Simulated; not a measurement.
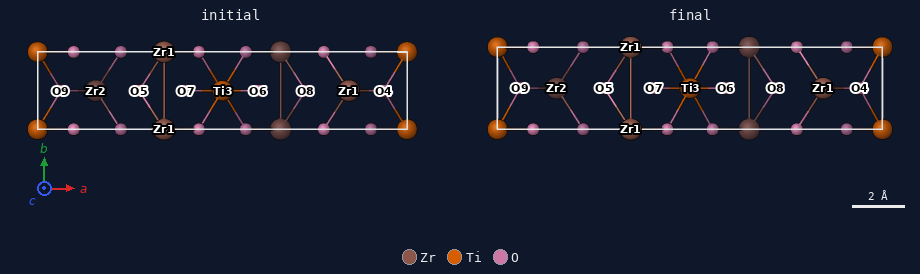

The structure of solid Zr2TiO6 (a generated structure, set up in C2/m) (coarse preliminary run) before (left) and after (right) a relaxation, at one scale.

A ball-and-stick model of the conventional cell (2 times the calculation's cell), seen along the c axis. Lengths and directions refer to the drawn axes.

All numbers below come from an electronic-structure code, DFT PBE, scalar-relativistic, plane waves, PAW. Set-up: plane-wave cutoff 420 eV; k-point mesh 6 × 6 × 4; occupations gaussian; smearing width 0.1 eV; collinear spin; cell and atoms relaxed; force threshold 0.04 eV/Å; at most 70 steps.

> Describe what moved and what it gained.

The energy falls by 224 meV per atom in 8 accepted moves (11 points after the start). The largest force component goes from 2.7 to 0.0071 eV/Å. The pressure goes from 36.22 to 0.04 GPa. The line search rejected the trial step at point 8 of the run, counted from 0. The SCF was repeated twice at an unchanged geometry on a basis and grid sized afresh for the cell, which shifted the energy by 12.5 meV per atom at most. The largest moves relative to the cell, 0.11 Å, are those of O6 and O7. O6 goes roughly along [−1 0 −3]. Largest moves by element: O 0.11 Å, Zr 0.07 Å. Ti stays in place. The volume changes by +13.8 %, with a 14.340 → 14.942 Å (+4.2 %), b 3.003 → 3.190 Å (+6.3 %), c 4.762 → 4.896 Å (+2.8 %), β 92.0° → 92.1°. Among the contacts that change: Zr1–Zr2 3.055 → 3.306 Å, Zr1–Zr1 3.003 → 3.190 Å, Ti3–Ti3 3.003 → 3.190 Å, Zr1–O8 2.017 → 2.159 Å. Bond angles that change, for instance: O4–Ti3–O4 98.7° → 103.2°, Ti3–O4–Ti3 98.7° → 103.2°, O4–Ti3–O9 81.3° → 76.8°. The space group stays C2/m (No. 12). The program noted that the starting moments weren't kept. The run took 88 s on 4 threads of Arm Neoverse V2, on a shared host, peak memory 0.72 GiB.
